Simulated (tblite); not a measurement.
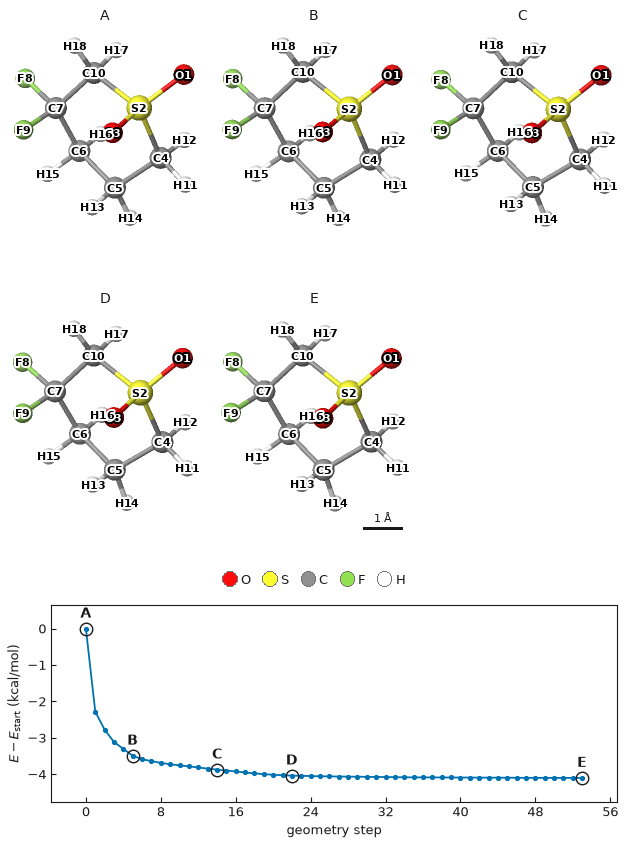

Frames of a relaxation of C5H8F2O2S, marked on the history of the run. A ball-and-stick model, seen at a tilt.

All numbers below come from GFN2-xTB geometry optimisation, gas phase (tblite 0.8.0). 

### What happens along the run?

The largest move after the best rigid fit is that of H13, 0.20 Å. Largest moves by element: H 0.20 Å, O 0.10 Å, C 0.08 Å, S 0.07 Å, F 0.06 Å. Among the contacts that change: S2–C10 1.755 → 1.832 Å, S2–C4 1.776 → 1.817 Å, C7–C10 1.493 → 1.514 Å, O1–S2 1.455 → 1.434 Å. Bond angles that change, for instance: S2–C4–C5 111.8° → 107.2°, O1–S2–C4 106.9° → 109.6°, C5–C4–H12 111.1° → 113.5°. The energy falls by 4.10 kcal/mol in 53 geometry steps. From step 0 to 5: C4 moves most (0.05 Å), energy −3.49 kcal/mol. From step 5 to 14: H13 moves most (0.07 Å), energy −0.38 kcal/mol. From step 14 to 22: H13 moves most (0.07 Å), energy −0.16 kcal/mol. From step 22 to 53: H11 moves most (0.05 Å), energy −0.06 kcal/mol.

| step | E − E(0), kcal/mol |
| --- | --- |
| 0 | 0.00 |
| 1 | -2.28 |
| 2 | -2.77 |
| 3 | -3.11 |
| 4 | -3.30 |
| 5 | -3.49 |
| 6 | -3.59 |
| 7 | -3.64 |
| 8 | -3.69 |
| 9 | -3.72 |
| 10 | -3.75 |
| 12 | -3.81 |
| 15 | -3.90 |
| 17 | -3.95 |
| 19 | -4.00 |
| 21 | -4.03 |
| 24 | -4.05 |
| 26 | -4.06 |
| 28 | -4.06 |
| 30 | -4.07 |
| 33 | -4.08 |
| 35 | -4.08 |
| 37 | -4.08 |
| 39 | -4.09 |
| 42 | -4.09 |
| 44 | -4.09 |
| 46 | -4.09 |
| 48 | -4.10 |
| 51 | -4.10 |
| 53 | -4.10 |

Cost: the GFN2-xTB geometry optimisation behind this (18 atoms in its input) needed 0.62 s of wall time on one thread of Arm Neoverse N1, with a peak memory of 0.18 GiB. The host was shared, so the time is rough.
